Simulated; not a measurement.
**CH6OSSi2: density, localisation and related maps**

The calculation's input:

```
crystal:
  periodic: [false, false, false]
  atoms:
    - { symbol: O, position_ang: [-0.8211, -0.088, 1.2055] }
    - { symbol: C, position_ang: [0.1005, -0.3249, 0.5068] }
    - { symbol: Si, position_ang: [1.3646, -1.4797, 1.2235] }
    - { symbol: S, position_ang: [0.4498, 0.2973, -1.1145] }
    - { symbol: Si, position_ang: [-1.3267, 1.517, -1.486] }
    - { symbol: H, position_ang: [2.7377, -0.8164, 1.3145] }
    - { symbol: H, position_ang: [1.5894, -2.7101, 0.4157] }
    - { symbol: H, position_ang: [1.0983, -1.9166, 2.6105] }
    - { symbol: H, position_ang: [-2.5627, 0.7238, -1.3781] }
    - { symbol: H, position_ang: [-1.1965, 2.0998, -2.8081] }
    - { symbol: H, position_ang: [-1.3679, 2.6406, -0.4693] }
basis:
  gaussian: { orbitals: cc-pVDZ }
hamiltonian:
  xc: hf
relax:
  f_tol: 0.02
  max_steps: 50
output:
  orbitals: {}
```

Run with:

```sh
dft run input.yaml --threads 2 --pin off --max-ram 3072MiB --backend cpu --events-out ev --progress --plain --runs-dir out
```

The fields are those of the run's last geometry, not of the input's.

These are results of RHF/cc-pVDZ, not measurements.

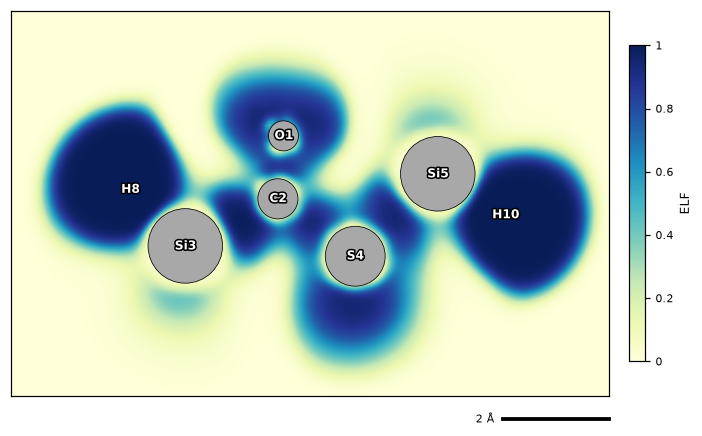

Figure 1. Electron localisation function on the plane of atoms S4, Si5 and H10. Grey discs cover the atomic cores.

### Describe what can be read from this map.

The plane passes through O, C, Si, S and H nuclei. C–O (1.19 Å): the ELF peaks at about 0.85 between the atoms; a short, multiple covalent bond. C–S (1.81 Å): the ELF peaks at about 0.95 between the atoms; a covalent bond. C–Si (1.95 Å): the ELF peaks at about 1 between the atoms, as expected for localised, covalent bonding. Si–S (2.19 Å): the ELF peaks at about 0.95 between the atoms: a covalent bond. Si–H (1.48 Å): the ELF climbs to about 1 towards the hydrogen, as it does in any bond to H. The ELF also peaks beside S4 and O1, away from the bonds: lone-pair regions.

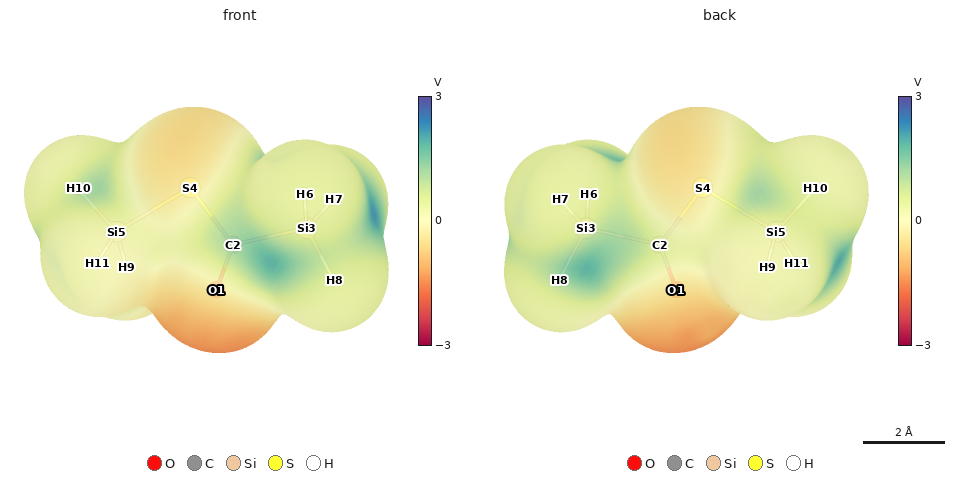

Figure 2. The molecular electrostatic potential painted on the density surface at 0.002 e/bohr³, seen from the front and from behind; the colour scale runs from red (negative) to blue (positive).

### Which sites attract a positive test charge, and which a negative one?

A positive charge is drawn to the negative regions and a negative charge to the positive ones. The most negative region (about −1.4 V, or −32 kcal/mol for a unit charge) lies over O1, the most positive (about +2.0 V, or +46 kcal/mol for a unit charge) over Si3 and Si5. O1 is a likely acceptor of a hydrogen bond.

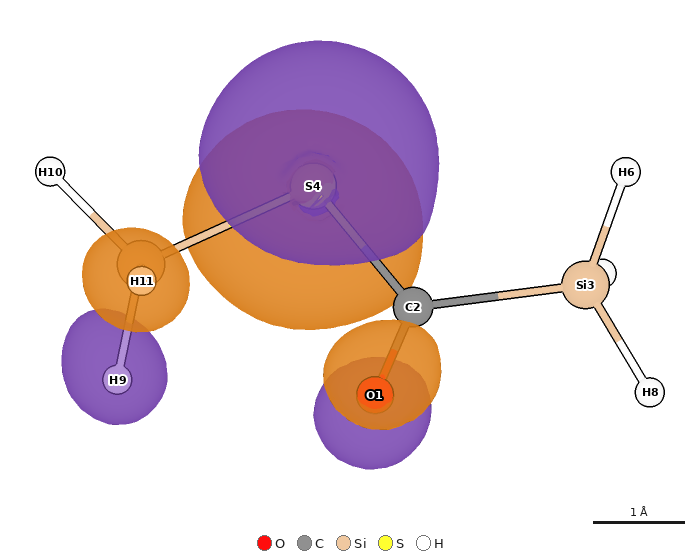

Figure 3. The HOMO at ±0.1 Å⁻³ᐟ² (orange and purple are the two phases), seen at a tilt.

### Describe this orbital and give its energy.

By Hirshfeld shares it lies mainly on S4 (about 75 %) and O1 (about 10 %); largely a lone pair of S4. Its energy is −10.37 eV.

Time and hardware: the run behind this (11 atoms in its input) took 9.8 s on 2 threads of AMD EPYC 9R45 (Zen 5), with a peak memory of 0.28 GiB. The host was shared with other jobs. The program was a development build.
